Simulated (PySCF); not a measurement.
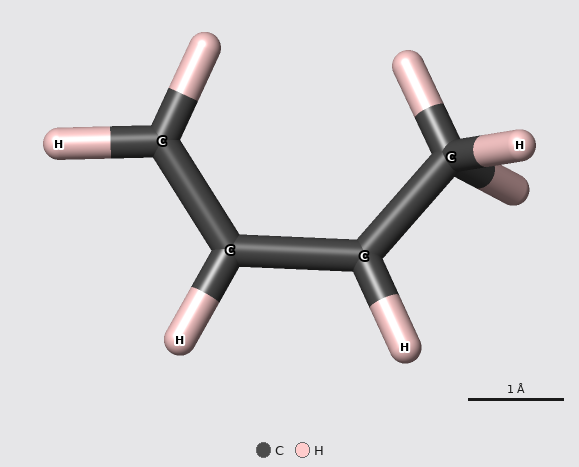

Fig. 1: The starting structure (stick view, seen at a tilt). Bond lengths as drawn: C–C 1.36 to 1.43 Å and C–H 1.08 to 1.10 Å.

# Geometry relaxation of C$_{4}$H$_{7}$ (charge +1)

- system: C$_{4}$H$_{7}$, charge +1
- method: PBE0-D3(BJ)/def2-SVP geometry optimisation, gas phase (PySCF 2.14.0)

The program's output
```
step   0  E = -155.99594090  max force = 0.011081
step   1  E = -155.99772167  max force = 0.003419
step   2  E = -155.99783235  max force = 0.000636
step   3  E = -155.99785116  max force = 0.000437
step   4  E = -155.99785246  max force = 0.000040
optimisation converged
```

Trajectory as extended XYZ (Å, eV, eV/Å), 5 frames, from step=0 to step=4
```
11
Properties=species:S:1:pos:R:3:forces:R:3 step=0 energy=-4244.86576
C     1.7680    0.3635    0.0312   -0.1939   0.0490  -0.0030
C     1.0206   -0.7700    0.0441   -0.1792  -0.3905   0.0368
C    -0.3784   -0.8045   -0.0750    0.3542   0.1708   0.0493
C    -1.2908    0.2944    0.0290   -0.0913   0.2819  -0.1208
H     2.8422    0.3153    0.1323    0.5698  -0.0609   0.0164
H     1.3455    1.3456   -0.1254   -0.2673   0.4980   0.0019
H    -0.8216   -1.7832   -0.2429   -0.1500  -0.4200  -0.0170
H    -1.9334    0.3149   -0.8636   -0.1627  -0.0060  -0.3048
H    -2.0319    0.0706    0.8112   -0.1524  -0.1200   0.2957
H    -0.8403    1.2654    0.2108    0.0828   0.3356   0.0578
H     1.5278   -1.7256    0.1149    0.1900  -0.3379  -0.0124
11
Properties=species:S:1:pos:R:3:forces:R:3 step=1 energy=-4244.91422
C     1.7624    0.3427    0.1359    0.0696  -0.0346  -0.0046
C     1.0273   -0.8098    0.0664   -0.0354   0.1619  -0.0526
C    -0.3733   -0.7972   -0.0659    0.0316  -0.1758  -0.0246
C    -1.2843    0.3271   -0.0763   -0.0619   0.0032   0.1231
H     2.8571    0.2986    0.1965   -0.0554   0.0279   0.0212
H     1.3083    1.3404    0.1207    0.0044  -0.0566   0.0008
H    -0.8452   -1.7878   -0.1654    0.0122   0.0650  -0.0179
H    -1.9096    0.2846   -0.9910    0.0230  -0.0422  -0.0044
H    -2.0285    0.1302    0.7259   -0.0079   0.0590  -0.0320
H    -0.8489    1.3235    0.0490    0.0291   0.0114  -0.0187
H     1.5368   -1.7768    0.0766   -0.0095  -0.0193   0.0097
11
Properties=species:S:1:pos:R:3:forces:R:3 step=2 energy=-4244.91723
C     1.7624    0.3451    0.1371   -0.0072   0.0122  -0.0033
C     1.0279   -0.8060    0.0495    0.0315  -0.0192  -0.0154
C    -0.3733   -0.8028   -0.0679   -0.0215   0.0148   0.0167
C    -1.2850    0.3237   -0.0659   -0.0018  -0.0114   0.0039
H     2.8553    0.3065    0.2128   -0.0257   0.0035   0.0042
H     1.3034    1.3402    0.1255    0.0121  -0.0327   0.0077
H    -0.8452   -1.7914   -0.1699    0.0112   0.0115   0.0019
H    -1.9097    0.2646   -0.9815    0.0132   0.0114   0.0183
H    -2.0301    0.1496    0.7386   -0.0017  -0.0019  -0.0082
H    -0.8420    1.3198    0.0404    0.0017  -0.0157  -0.0225
H     1.5386   -1.7740    0.0537   -0.0118   0.0274  -0.0034
11
Properties=species:S:1:pos:R:3:forces:R:3 step=3 energy=-4244.91775
C     1.7602    0.3453    0.1499   -0.0107  -0.0085  -0.0027
C     1.0292   -0.8060    0.0426   -0.0046   0.0025  -0.0020
C    -0.3730   -0.8038   -0.0672    0.0025   0.0225   0.0041
C    -1.2841    0.3229   -0.0735    0.0102  -0.0053  -0.0025
H     2.8521    0.3093    0.2303    0.0044  -0.0014   0.0022
H     1.2984    1.3378    0.1567   -0.0037   0.0032   0.0033
H    -0.8445   -1.7928   -0.1597   -0.0014  -0.0083   0.0020
H    -1.9066    0.2552   -0.9896    0.0024   0.0028   0.0008
H    -2.0317    0.1602    0.7303   -0.0013  -0.0027   0.0020
H    -0.8386    1.3192    0.0163   -0.0004  -0.0046  -0.0042
H     1.5410   -1.7724    0.0369    0.0027   0.0000  -0.0029
11
Properties=species:S:1:pos:R:3:forces:R:3 step=4 energy=-4244.91778
C     1.7583    0.3457    0.1600   -0.0017  -0.0006   0.0001
C     1.0297   -0.8056    0.0399    0.0005  -0.0003  -0.0012
C    -0.3725   -0.8041   -0.0685   -0.0014   0.0020   0.0021
C    -1.2833    0.3223   -0.0799    0.0016  -0.0009  -0.0014
H     2.8501    0.3109    0.2437    0.0017  -0.0006   0.0007
H     1.2943    1.3372    0.1779   -0.0011   0.0015   0.0004
H    -0.8437   -1.7939   -0.1565   -0.0001  -0.0007  -0.0007
H    -1.9033    0.2507   -0.9974   -0.0002   0.0003  -0.0010
H    -2.0330    0.1639    0.7227    0.0001  -0.0013   0.0000
H    -0.8374    1.3189    0.0038    0.0004   0.0006   0.0012
H     1.5431   -1.7711    0.0277    0.0002   0.0000  -0.0002
```

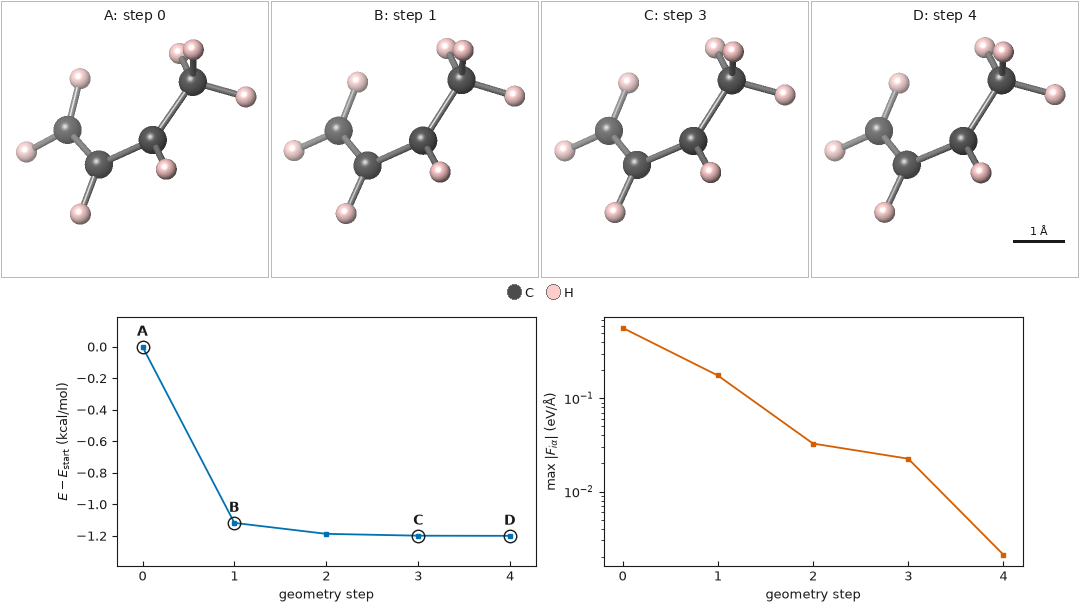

Fig. 2: Frames of the relaxation (ball-and-stick view, seen at a tilt) above the curves, on which the letters mark them (steps are counted from 0).

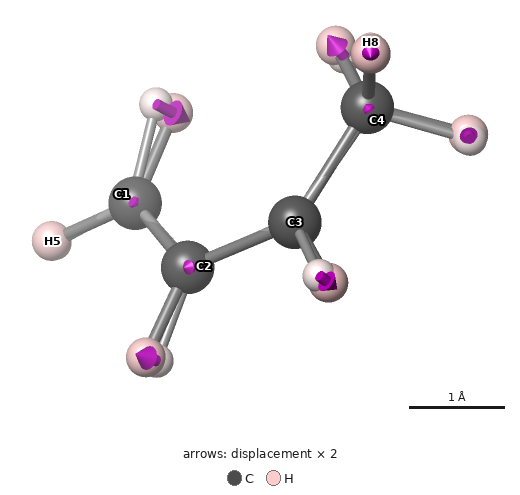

Fig. 3: Start (faint) and end (solid) with the displacements as pink arrows, magnified 2 times (ball-and-stick view, seen at a tilt). The two geometries are laid on each other by the best rigid fit. Over 4 geometry steps the energy falls by 1.20 kcal/mol. Largest force component: 0.57 eV/Å at the start, 0.0021 eV/Å at the end. The atom that moves furthest after the best rigid fit is H6 (0.24 Å). By element the largest moves are H 0.24 Å, C 0.06 Å. Among the contacts that change: C3–C4 1.432 → 1.449 Å, C1–H5 1.080 → 1.096 Å, C1–H6 1.081 → 1.095 Å, C3–H7 1.087 → 1.100 Å. Among the angles that change: C1–C2–C3 124.6° → 122.5°. (Atoms are counted from 1 in the order of the input.)

The run was set up as follows.

Input file
```
{"job": {"xc": "PBE0", "basis": "def2-SVP", "d3": "d3bj", "grid": 1, "kind": "geom"}, "charge": 1, "multiplicity": 1}
C      1.767989     0.363532     0.031150
C      1.020575    -0.769995     0.044098
C     -0.378443    -0.804533    -0.075028
C     -1.290805     0.294437     0.028965
H      2.842170     0.315326     0.132292
H      1.345515     1.345641    -0.125388
H     -0.821574    -1.783207    -0.242858
H     -1.933391     0.314856    -0.863599
H     -2.031880     0.070582     0.811162
H     -0.840263     1.265429     0.210760
H      1.527811    -1.725638     0.114923
```

The first line tells a small driver script what to run in PySCF; the rest is the geometry in Å.

Run as:
```bash
OMP_NUM_THREADS=1 python <driver script> task.json out
```

Summary

- outcome: converged
- total energy: −155.997852 hartree
- point group: Cs
- hardware: 1 CPU thread, shared host
- wall time: 7.7 s
- peak memory: 0.41 GiB

Hardware: one thread of Intel Xeon 6975P-C. The machine was shared with other jobs.
